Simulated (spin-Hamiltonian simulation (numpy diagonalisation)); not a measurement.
# Magnetic moment of Mn⁴⁺ against temperature and field

Computed from a spin Hamiltonian for Mn⁴⁺ in a powder, as isolated centres without exchange between them. Spin S = 3/2; g = 1.9908; D = 5730 MHz; E = 1360 MHz. χ is taken as moment over field at 0.1 T.

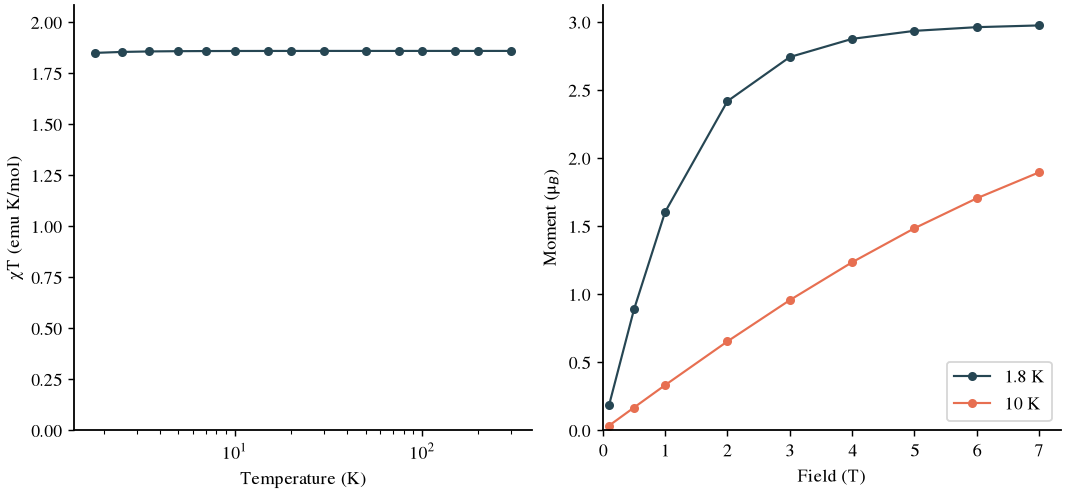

At 300 K χT is 1.859 emu K/mol, an effective moment of 3.86 μ_B. Free spins with S = 3/2 and these g values give the same: N_A μ_B² g² S(S + 1)/3k_B = 1.859. Down to 1.8 K it stays within 1 % of that value: Curie's law holds. At 1.8 K and 7 T the moment is 2.97 μ_B, close to the saturation value g S = 2.99 μ_B.
